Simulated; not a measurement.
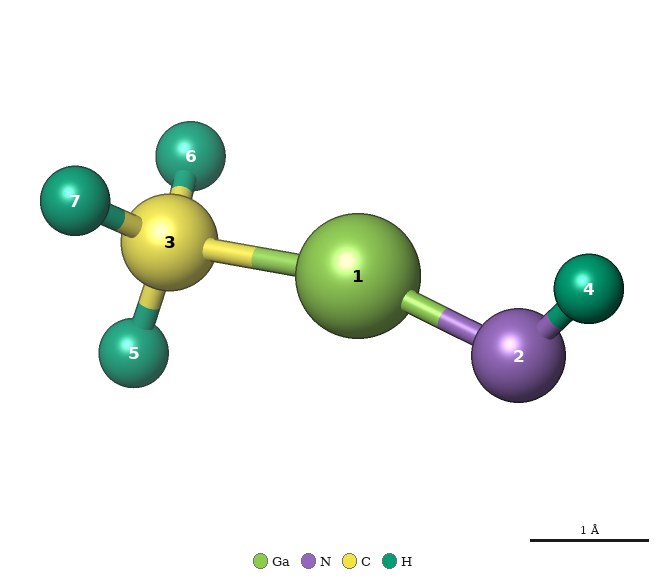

The view is orthographic, and the bar gives the scale. The geometry was computed by an optimisation with PBE0-D4/def2-TZVP.

Write Cartesian coordinates in Å in the frame of the picture: x to the right, y up, z towards the viewer, origin at the mean of the atomic positions.

```xyz
7
CH4GaN
Ga   0.58  -0.07   0.38
N    1.94  -0.75   1.12
C   -1.03   0.21  -0.65
H    2.54  -0.18   1.71
H   -1.34  -0.73  -1.11
H   -0.85   0.95  -1.44
H   -1.84   0.57  -0.01
```

The PBE0-D4/def2-TZVP relaxation behind this (7 atoms in its input) took 54 s of wall time on 4 threads of Arm Neoverse V1. The host was shared, and the program was a development build.
